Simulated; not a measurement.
# TeWSe (2H monolayer (Janus)): band edges against the vacuum level

How far do hybrids and GW move each band edge of TeWSe (2H monolayer (Janus)) on an absolute scale?

Program: an electronic-structure code. Level of theory: density functionals and G0W0, plane waves, PAW, Coulomb interaction cut off across the vacuum. Results are calculated unless marked as measured.

**1. The structure**

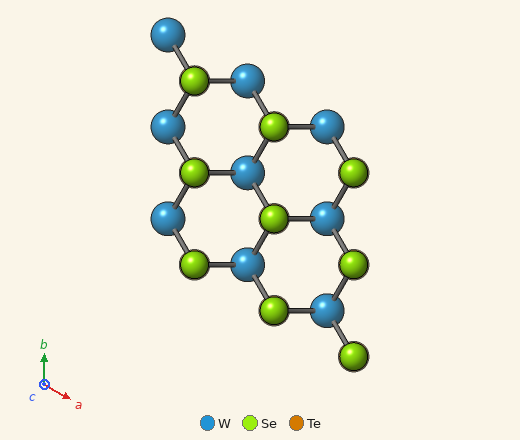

Start, viewed from above; tungsten blue, selenium green, tellurium orange. 3×3×1 cells are drawn.

The cell holds 3 atoms: 1 W, 1 Se and 1 Te. Cell: a = 3.381 Å, b = 3.381 Å, c = 30.200 Å, α = 90.0°, β = 90.0°, γ = 120.0°. Vacuum lies along c.

The structure was relaxed with PBEsol. The runs that relaxed it are not among those shown. Spin-orbit coupling is left out unless a step names it. The Coulomb interaction is cut off across the vacuum.

**2. PBEsol, 6×6×1 mesh**

The cheap functional maps the bands first; the places of the edges decide which points the dearer methods must see.

This step: DFT, PBEsol, plane waves, PAW; PAW set soft_1.

File input.yaml:

```yaml
crystal:
  lattice:
    - [3.3814410947, 0.0, 0.0]
    - [-1.6907205473, 2.9284138894, 0.0]
    - [0.0, 0.0, 30.2]
  atoms:
    - { symbol: W, position: [0.3333333333, 0.6666666667, 0.5041438532] }
    - { symbol: Se, position: [0.6666666667, 0.3333333333, 0.5577226774] }
    - { symbol: Te, position: [0.6666666667, 0.3333333333, 0.4422773226] }
  periodic: [true, true, false]
kpoints:
  mp_grid: { grid: [6, 6, 1] }
  band_path:
    path:
      - [0, 0, 0]
      - [0.5, 0, 0]
      - [0.3333333333333, 0.3333333333333, 0]
      - [0, 0, 0]
    npoints: 10
hamiltonian:
  xc: pbesol
  pseudopotentials: { kind: paw, paw: { folder: soft_1 }, xc_functional: pbe }
scf:
  occupations: { method: fermi_dirac, width: 0.02 }
  n_extra_bands: 5
output:
  eigenvalues: true
  write_density: true
  write_potential: true
  elf: true
  volumetric_format: npy
```

Command:

```
$ dft run input.yaml --threads 4 --pin off --max-ram 17510MiB --backend cpu --events-out ev --progress --plain --runs-dir out
```

Numbers of over 12 decimals in the logs are rounded to 6 here.

What it wrote:

```text
scf.n_extra_bands = 5 over 23 filled bands (N_el = 46.0): the run solves 28 bands
Engine: dft, aarch64-unknown-linux-gnu
Pseudopotentials: kind: paw
Pseudopotential: W, paw, valence charge 14, recommended cutoff 420 eV (normal), soft_1/W.paw
Pseudopotential: Se, paw, valence charge 16, recommended cutoff 420 eV (normal), soft_1/Se.paw
Pseudopotential: Te, paw, valence charge 16, recommended cutoff 420 eV (normal), soft_1/Te.paw
Functional definition: PBEsol
  exchange = pbesol_x
  correlation = pbesol_c
Crystal: 3 atoms, lattice volume = 299.048 Å³
Basis set: ecut = 420 eV, 5885 PW (Γ)
Bands: 28, of which v1, the nominal top of the filled ones, is band 23 counted from 1 (22 counted from 0)
Symmetry: 6 space group operations
Space group: P3m1 (ITA 156), of the structure as read, at distance tolerance 6.7e-5 Å
k-points: 7 of 36 (time reversal used)
Non-local potential: W, projectors of the file, l = 0: 3, l = 1: 2, l = 2: 2, l = 3: 1
Non-local potential: Se, projectors of the file, l = 0: 2, l = 1: 2, l = 2: 3, l = 3: 1
Non-local potential: Te, projectors of the file, l = 0: 2, l = 1: 2, l = 2: 2, l = 3: 1
PAW form: soft (Blöchl's): semilocal exchange-correlation on the pseudo side does not see the compensation charge
PAW frozen core: W, regenerated for the run's functional, and the local potential with it (the file was generated under x = pbe(κ = 0.804, μ = 0.219515), c = pbe(β = 0.066725))
PAW frozen core: Se, regenerated for the run's functional, and the local potential with it (the file was generated under x = pbe(κ = 0.804, μ = 0.219515), c = pbe(β = 0.066725))
PAW frozen core: Te, regenerated for the run's functional, and the local potential with it (the file was generated under x = pbe(κ = 0.804, μ = 0.219515), c = pbe(β = 0.066725))
PAW one-centre angular grid: W, 590 points (default); XC on 64 Gauss nodes
PAW one-centre angular grid: Se, 590 points (default); XC on 64 Gauss nodes
PAW one-centre angular grid: Te, 590 points (default); XC on 64 Gauss nodes
Initial density: superposition of atomic densities (neutral atoms: chi_scale 0, normalization atom)
Initial wavefunctions: pseudopotential atomic-orbital guess
Functional: x = pbesol(κ = 0.804, μ = 0.123457), c = pbesol(β = 0.046)
SCF iter   1: F=—  HF=-22584.721920 eV  |F-HF|=—  |Δ(HF+E_count)|=         —  Δρ=1.50e-2  dr2=2.52e0  ethr=3.10e-3  ⟨swp⟩=17.3  Hψ=1564  notcnv=0
preconditioner: auto → Resta (q_TF=auto, 1.997 Å⁻¹)  ε∞=2.2  [insulator: Δε(μ)=1.303 eV  Ē_g=8.445 eV  σ=0.020 eV  W_gap=1.00  n_scr=18 (ndim 8)  ℏωp=9.1 eV  f_vac=0.748  D(μ)=0.00/eV (n_scr^D=0)  ε∞_Penn≈2.2  vacuum switching on, ρ_ref=5.2e-3 e/Å³]
SCF iter   2: F=—  HF=-22584.678061 eV  |F-HF|=—  |Δ(HF+E_count)|=   4.39e-2  Δρ=1.37e-2  dr2=4.18e0  ethr=3.10e-3  ⟨swp⟩=4.9  Hψ=409  notcnv=0  defer=7
SCF iter   3: F=—  HF=-22584.333384 eV  |F-HF|=—  |Δ(HF+E_count)|=   3.45e-1  Δρ=6.81e-3  dr2=4.92e-1  ethr=3.10e-3  ⟨swp⟩=4.3  Hψ=400  notcnv=0  defer=7
SCF iter   4: F=—  HF=-22584.287385 eV  |F-HF|=—  |Δ(HF+E_count)|=   4.60e-2  Δρ=3.44e-3  dr2=1.09e-1  ethr=1.07e-3  ⟨swp⟩=3.6  Hψ=342  notcnv=0  defer=7
SCF iter   5: F=—  HF=-22584.274405 eV  |F-HF|=—  |Δ(HF+E_count)|=   1.30e-2  Δρ=1.40e-3  dr2=4.76e-3  ethr=2.37e-4  ⟨swp⟩=3.1  Hψ=337  notcnv=0  defer=7
SCF iter   6: F=—  HF=-22584.274514 eV  |F-HF|=—  |Δ(HF+E_count)|=   1.09e-4  Δρ=4.37e-4  dr2=1.00e-3  ethr=1.03e-5  ⟨swp⟩=3.6  Hψ=471  notcnv=0  defer=7
SCF iter   7: F=—  HF=-22584.274510 eV  |F-HF|=—  |Δ(HF+E_count)|=   3.99e-6  Δρ=1.40e-4  dr2=5.27e-5  ethr=2.17e-6  ⟨swp⟩=2.9  Hψ=305  notcnv=0  defer=7
SCF iter   8: F=—  HF=-22584.274530 eV  |F-HF|=—  |Δ(HF+E_count)|=   2.01e-5  Δρ=3.82e-5  dr2=4.97e-6  ethr=1.15e-7  ⟨swp⟩=3.4  Hψ=330  notcnv=0  defer=7
SCF iter   9: F=—  HF=-22584.274535 eV  |F-HF|=—  |Δ(HF+E_count)|=   5.27e-6  Δρ=8.37e-6  dr2=4.46e-7  ethr=1.08e-8  ⟨swp⟩=3.7  Hψ=426  notcnv=0  defer=7
SCF iter  10: F=-22584.274535 eV  HF=-22584.274535 eV  |F-HF|=2.70e-8  |Δ(HF+E_count)|=   1.74e-7  Δρ=3.05e-6  dr2=3.35e-8  ethr=2.17e-10  ⟨swp⟩=17.1  Hψ=915  notcnv=0
SCF 1 converged in 10 iterations: F = -22584.274535 eV  dr2 = 3.35e-8
[...]
NSCF: frozen V_eff on 31 k-points
WARN: The output density's exchange-correlation potential varies sharply where the density is thin. Do not read a vacuum level from v_tot or v_xc, or from such a field of the output density. On a cell that repeats whose density bears no net charge and no dipole along the vacuum's axis use v_es (v_loc + v_h of the components); under efield.dipole_correction with no amplitude use v_es + v_field, which holds any externa [...]
SCF converged after 10 iterations
Free energy (F): -22584.274535 eV
Harris-Foulkes:  -22584.274535 eV  (|F-HF|=2.70e-8)
Internal energy: -22584.274535 eV  (E = F + TS)
E sigma→0 (E₀):  -22584.274535 eV
Fermi energy:    -4.252568 eV
--- Per-component energies (eV) ---
  E_band       = -1533.241468
  E_kinetic    = 707.612891
  E_local      = -116435.121532  (includes V_loc(G=0)·N_el)
  E_nonlocal   = -305.801779
  E_hartree    = 57837.931300
  E_xc         = -472.538094
  E_vxc        = -424.134284  (∫ρ·V_xc dr)
  E_paw        = -15132.236845  (= ΣΔE_a)
  E_vpaw       = -751.635479  (= ΣTr[D̂ρ^β])
  E_aug_tail   = -0.000125  (compensation charges beyond the density's cutoff)
  E_ewald      = 51214.274528
  E_core_change = 1.605121  (= ΣΔE_core)
  E_smearing   = -0.000000  (= −TS)
  E_closure    = -0.000000  (closes the sum)
  Σ components = -22584.274535   (vs F -22584.274535, Δ=0.00e0)
--- Band table (eV; the first three rows and the last of 7) ---
  k-point 0: bands = [... 19 lower, -7.1727, -5.7776, -5.7776, -5.2554, -1.9872 (-1.9872°), -1.9872 (-1.9872°), -1.1517, -1.1517, ... 1 higher]
  k-point 1: bands = [... 19 lower, -7.0195, -6.2426, -6.1143, -5.4014, -2.8090, -2.3693, -2.1147, -1.1818, ... 1 higher]
  k-point 2: bands = [... 19 lower, -7.4383, -6.8680, -6.0840, -5.7570, -3.1600, -2.7177, -1.7598, -0.7446, ... 1 higher]
  k-point 6: bands = [... 19 lower, -8.4134, -8.2951, -7.0500, -4.9940, -3.4973, -2.5599, -1.6140, -0.2086, ... 1 higher]
  ° read free of the cell's end (the report's vacuum.weakly_bound_levels)
```

Wall time 5.3 s (4 threads of Arm Neoverse V1, shared host); peak memory 0.59 GiB.

Reading the cycles: dr2 is the Hartree energy of the density residual (eV), the measure of convergence; HF is the Harris–Foulkes estimate of the energy, which meets the free energy F at convergence.

This step gave:

```
filled bands                    : 23
gap                             : 1.496 eV
valence top at                  : K
conduction bottom at            : k = (0.200, 0.200, 0.000)
least direct gap                : 1.497 eV
cell height                     : 30.20 Å
thickness between outer atoms   : 3.486 Å
ionisation potential (top face) : 5.329 eV
electron affinity (top face)    : 3.832 eV
```

The gap is indirect, with the least direct gap 0.000 eV higher.

Table of planar mean of the electrostatic potential energy by height above the sheet's middle:

```
height above the sheet's middle (Å)  planar mean of the electrostatic potential energy (eV)
                                 -8                                                  -0.335
                                 -7                                                  -0.335
                                 -6                                                  -0.335
                                 -5                                                  -0.342
                                 -4                                                  -0.456
                                 -3                                                   -2.46
                                 -2                                                   -12.8
                                 -1                                                   -11.5
                                  0                                                   -17.2
                                  1                                                   -10.8
                                  2                                                   -7.63
                                  3                                                  -0.877
                                  4                                                   0.273
                                  5                                                   0.331
                                  6                                                   0.334
                                  7                                                   0.335
                                  8                                                   0.335
```

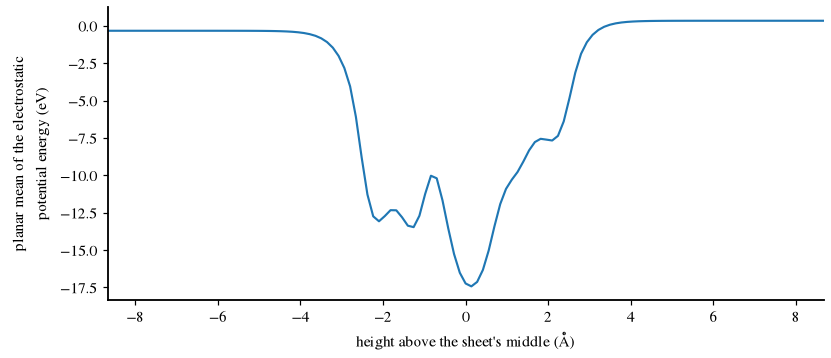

Planar mean of the electrostatic potential energy against height above the sheet's middle.

**3. HSE06, 6×6×1 mesh**

HSE06 mixes in a quarter of exact exchange at short range. Exchange couples all pairs of k points, which makes a full band path dear, so levels are read on the mesh and at chosen points.

This step: DFT, HSE06, plane waves, PAW; PAW set soft_1.

input.yaml, the sections that differ from step 2:

```yaml
kpoints:
  mp_grid: { grid: [6, 6, 1] }
  band_path:
    path:
      - [0.0, 0.0, 0.0]
      - [0.5, 0.0, 0.0]
      - [0.3333333333, 0.3333333333, 0.0]
      - [0.2, 0.2, 0.0]
    npoints: 1
hamiltonian:
  xc: hse06
  pseudopotentials: { kind: paw, paw: { folder: soft_1 } }
scf:
  occupations: { method: fixed }
  n_extra_bands: 5
  convergence: { dr2_threshold: 1.0e-10 }
# crystal, output: as in step 2
```

What it wrote:

```text
[...]
davidson cushion auto → on  (no smearing: the cushion is to keep the highest requested band from converging to the state above it; pin scf.eigensolver.cushion to override)
Crystal: 3 atoms, lattice volume = 299.048 Å³
Basis set: ecut = 420 eV, 5885 PW (Γ)
Bands: 28, of which v1, the nominal top of the filled ones, is band 23 counted from 1 (22 counted from 0)
Symmetry: 6 space group operations
[...]
k-points: 7 of 36 (time reversal used)
[...]
iter 1 solved again at ethr=4.30e-3 eV; its pass at ethr=1.00e-1 eV (dr2=1.98e0 eV) is discarded
[...]
SCF iter   8: F=-22835.873933 eV  HF=-22835.873964 eV  |F-HF|=3.04e-5  |Δ(HF+E_count)|=   3.94e-4  Δρ=1.26e-4  dr2=5.16e-5  ethr=1.16e-7  ⟨swp⟩=4.3  Hψ=1077  notcnv=0
SCF 1 stopped early in 8 iterations: F = -22835.873933 eV  dr2 = 5.16e-5
[...]
NSCF: frozen V_eff on 4 k-points
[...]
hybrid SCF converged: 2 outer / 15 inner (+8 warm-up), last move |dexx| = 7.81e-7 eV, tail = 2.87e-8 eV
Stability not checked: this state was not tested for a lower state beside it, because the functional holds exact exchange (a hybrid, or Hartree-Fock), whose exchange loop this test does not read (fock_operator; see scf.lower_state_search)
Free energy (F): -22842.731391 eV
Frozen-core exchange: fock
[...]
Internal energy: -22842.731391 eV  (E = F + TS)
E sigma→0 (E₀):  -22842.731391 eV
Fermi energy:    -5.264229 eV
[...]
--- Band table (eV; the first three rows and the last of 7) ---
  k-point 0: bands = [... 19 lower, -7.8190, -6.1988, -6.1988, -5.5903, -1.6493, -1.6493, -0.9099, -0.7819, ... 1 higher]
  k-point 1: bands = [... 19 lower, -7.6337, -6.7442, -6.5882, -5.7829, -2.5423, -2.0186, -1.8144, -0.7760, ... 1 higher]
  k-point 2: bands = [... 19 lower, -8.0848, -7.4613, -6.5415, -6.2254, -2.9127, -2.4485, -1.3601, -0.2672, ... 1 higher]
  k-point 6: bands = [... 19 lower, -9.1923, -9.0314, -7.6902, -5.2642, -3.2999, -2.2555, -1.2037, 0.2886, ... 1 higher]
  the weakly bound empty levels are not read free of the cell's end (exact_exchange)
```

Elapsed: 80 s, on 4 threads; peak memory 4.4 GiB.

Numbers from this step:

```
gap                             : 1.959 eV
valence top at                  : K
conduction bottom at            : k = (0.200, 0.200, 0.000)
least direct gap                : 1.964 eV
cell height                     : 30.20 Å
thickness between outer atoms   : 3.486 Å
ionisation potential (top face) : 5.647 eV
electron affinity (top face)    : 3.688 eV
exact-exchange fraction         : 0.25
```

The gap stands +0.46 eV against PBEsol.

**4. PBE0, 6×6×1 mesh**

PBE0 keeps its quarter of exact exchange at all distances, which suits crystals with ε∞ near 4 best.

This step: DFT, PBE0, plane waves, PAW; PAW set soft_1.

input.yaml, as its differences from that of step 3:

```diff
@@ -20,3 +20,3 @@
 hamiltonian:
-  xc: hse06
+  xc: pbe0
   pseudopotentials: { kind: paw, paw: { folder: soft_1 } }
@@ -25,8 +25,3 @@
   n_extra_bands: 5
-  convergence: { dr2_threshold: 1.0e-10 }
 output:
   eigenvalues: true
-  write_density: true
-  write_potential: true
-  elf: true
-  volumetric_format: npy
```

What it wrote:

```text
[...]
Crystal: 3 atoms, lattice volume = 299.048 Å³
Basis set: ecut = 420 eV, 5885 PW (Γ)
Bands: 28, of which v1, the nominal top of the filled ones, is band 23 counted from 1 (22 counted from 0)
Symmetry: 6 space group operations
[...]
k-points: 7 of 36 (time reversal used)
[...]
k-point 0: bands = [... 19 lower, -8.2036, -6.5450, -6.5450, -5.9450, -1.2927, -1.2927, -0.6708, -0.4065, ... 1 higher]
  k-point 1: bands = [... 19 lower, -8.0098, -7.0988, -6.9480, -6.1367, -2.1937, -1.6694, -1.4540, -0.4025, ... 1 higher]
  k-point 2: bands = [... 19 lower, -8.4619, -7.8347, -6.9140, -6.5773, -2.5567, -2.0975, -0.9955, 0.1144, ... 1 higher]
  k-point 6: bands = [... 19 lower, -9.5849, -9.4208, -8.0644, -5.5943, -2.9759, -1.9022, -0.8201, 0.6575, ... 1 higher]
  the weakly bound empty levels are not read free of the cell's end (exact_exchange)
[key lines of the parts left out:]
Free energy (F): -22839.342129 eV
Fermi energy:    -5.594296 eV
```

The job ended after 78 s (4 threads; peak memory 4.4 GiB; 4.9 min of CPU time).

Numbers from this step:

* gap: 2.618 eV
* valence top at: K
* conduction bottom at: K
* least direct gap: 2.618 eV
* ionisation potential (top face): 5.981 eV
* electron affinity (top face): 3.362 eV

The gap stands +1.12 eV against PBEsol, and the conduction bottom moves to (0.333, 0.333, 0.000).

(Part 1 of 2 ends here.)

[Paths, hosts, dates, memory and timing lines, banners, echoed tables and standing remarks are left out of the program output.]

[Logs are printed without paths, hosts, clocks, repeated set-up lines and the standing remarks that a program may print on its own settings, such as how far it seeks lower states.]

[Runs of the session that timed out or met a known fault of the program may be left out.]

[Cells called generated may have been cut or substituted from an entry of the Crystallography Open Database or the Materials Project.]

[Hosts, paths, dates, database ids (printed as entryN), source tags and the programs' standing remarks are cut or masked in the printed files.]
